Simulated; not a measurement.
# C₂H₄N₂S₂ (SMILES NC=NC(=S)S): what the fields show

Input

```
crystal:
  periodic: [false, false, false]
  atoms:
    - { symbol: "N", position_ang: [-0.1905, -2.2209, -0.3078] }
    - { symbol: C, position_ang: [0.1169, -0.8802, -0.1578] }
    - { symbol: "N", position_ang: [-0.7636, 0.0883, -0.1285] }
    - { symbol: C, position_ang: [-0.118, 1.3477, 0.0591] }
    - { symbol: S, position_ang: [0.3464, 2.3307, -1.1965] }
    - { symbol: S, position_ang: [-0.1287, 1.9332, 1.7287] }
    - { symbol: H, position_ang: [0.4418, -2.7809, -0.7962] }
    - { symbol: H, position_ang: [-1.1653, -2.2835, -0.6171] }
    - { symbol: H, position_ang: [1.2183, -0.7245, -0.0173] }
    - { symbol: H, position_ang: [0.3258, 3.1389, 1.4363] }
basis:
  gaussian: { orbitals: def2-SVP }
hamiltonian:
  xc: b3lyp
  dispersion: d4
relax:
  f_tol: 0.015
  max_steps: 40
output:
  orbitals: {}
```

Command:

```sh
dft run input.yaml --threads 2 --pin off --max-ram 3072MiB --backend cpu --events-out ev --progress --plain --runs-dir out
```

The fields are those of the relaxed geometry.

Method: RKS B3LYP-D4/def2-SVP.

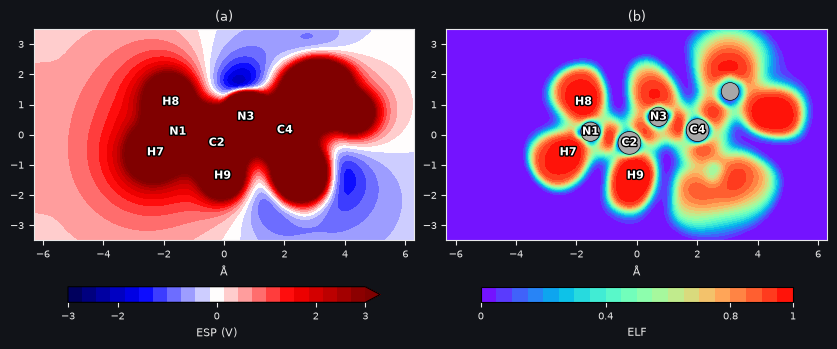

Figure 1. (a) electrostatic potential; (b) ELF on the plane of atoms N1, C2 and H9. Grey discs cover the atomic cores in the ELF map.

### Describe what can be read from this map.

Atoms in the plane: N, C and H.
C–N (1.29 Å): the ELF peaks at about 0.90 between the atoms, as expected for localised, covalent bonding.
N–H (1.01 Å): the ELF climbs to about 1 towards the hydrogen, as it does in any bond to H: an ordinary covalent bond to hydrogen.
C–N (1.34 Å): the ELF peaks at about 0.95 between the atoms (localised, covalent bonding).
C–H (1.10 Å): the ELF climbs to about 1 towards the hydrogen: an ordinary covalent bond to hydrogen.
The ELF also peaks beside S5, N3 and S6, away from the bonds: lone-pair regions.
In this plane, outside the dense part of the molecule, the potential is most negative (−2.0 V) near N3.

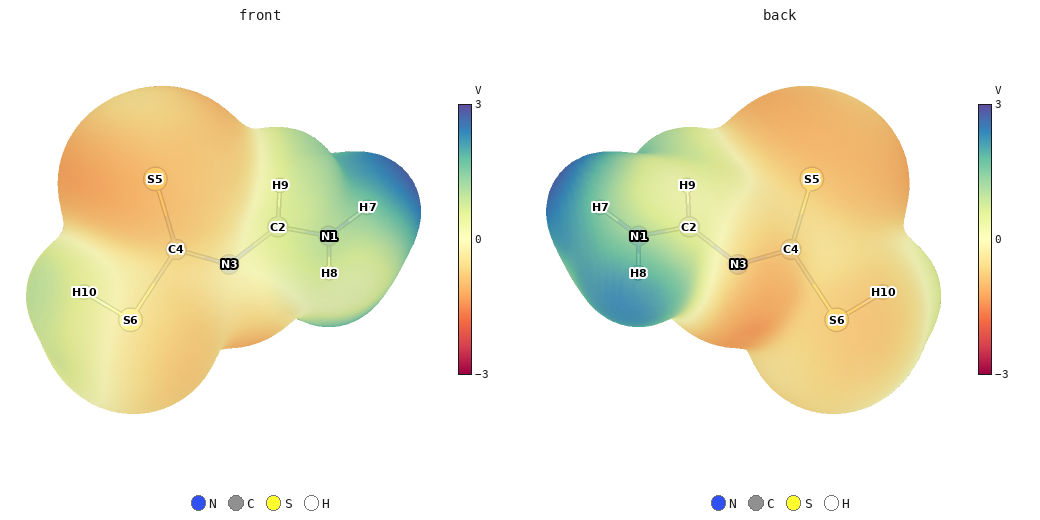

Figure 2. The molecular electrostatic potential painted on the density surface at 0.002 e/bohr³, seen from the front and from behind; the colour scale runs from red (negative) to blue (positive).

### Describe the electrostatic potential map.

The most negative region (about −1.3 V, or −30 kcal/mol for a unit charge) lies over N3 and S5, the most positive (about +2.7 V, or +62 kcal/mol for a unit charge) over H7.

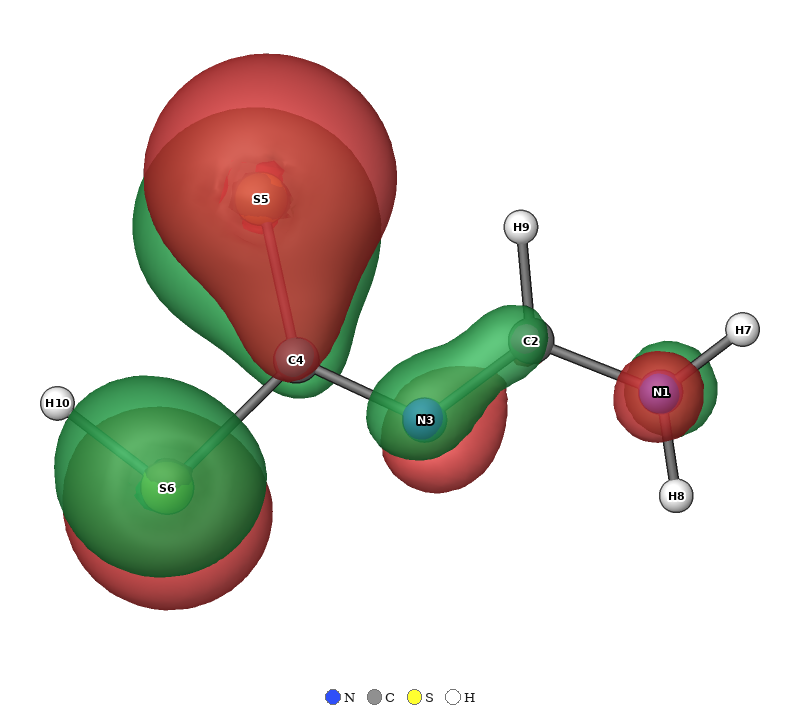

Figure 3. The HOMO−1 at ±0.1 Å⁻³ᐟ² (green and red are the two phases), seen across its widest extent.

### Where does this orbital lie, and at what energy?

By Hirshfeld shares it lies mainly on S5 (about 55 %), S6 (about 25 %) and C4 (about 10 %). Its energy is −6.20 eV.

Cost: the B3LYP-D4/def2-SVP relaxation behind this (10 atoms in its input) took 56 s (wall time) on 2 threads of Arm Neoverse V1, with a peak memory of 0.27 GiB. The host was shared, so the time is rough. The program was a development build.
